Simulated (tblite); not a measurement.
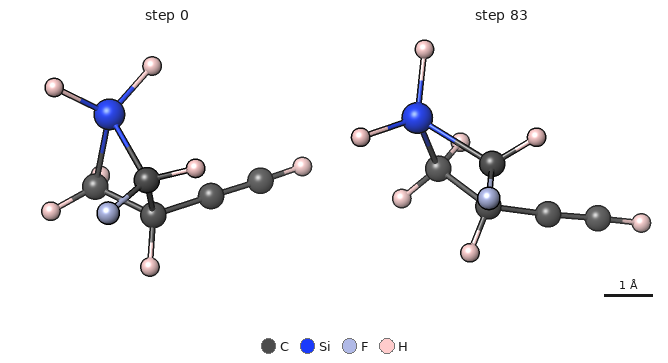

The structure of C$_{5}$H$_{7}$FSi before (left) and after (right) a relaxation, at one scale.

The picture is a ball-and-stick view, seen at a tilt.

Level of theory: tblite, GFN2-xTB geometry optimisation, gas phase. 

Summarise the run.

Answer. The energy falls by 0.661 eV in 83 geometry steps. The atom that moves furthest after the best rigid fit is an H atom (1.54 Å). By element the largest moves are H 1.54 Å, F 1.05 Å, C 0.80 Å, Si 0.62 Å. Some distances before and after: C–Si 1.852 → 1.932 Å, C–Si 1.867 → 1.913 Å, C–C 1.509 → 1.552 Å, C–C 1.234 → 1.198 Å. Among the angles between lasting bonds that change: F–C–H 116.3° → 105.7°, H–C–H 116.0° → 107.4°, Si–C–H 111.6° → 118.9°. Among other motions, torsion angles change about C–C by about 50°, C–C by about 45°, C–Si by about 35°.

Cost: the GFN2-xTB geometry optimisation behind this (14 atoms in its input) took 0.81 s of wall time on one thread of Arm Neoverse N1, with a peak memory of 0.18 GiB. The host was shared, so the time is rough.
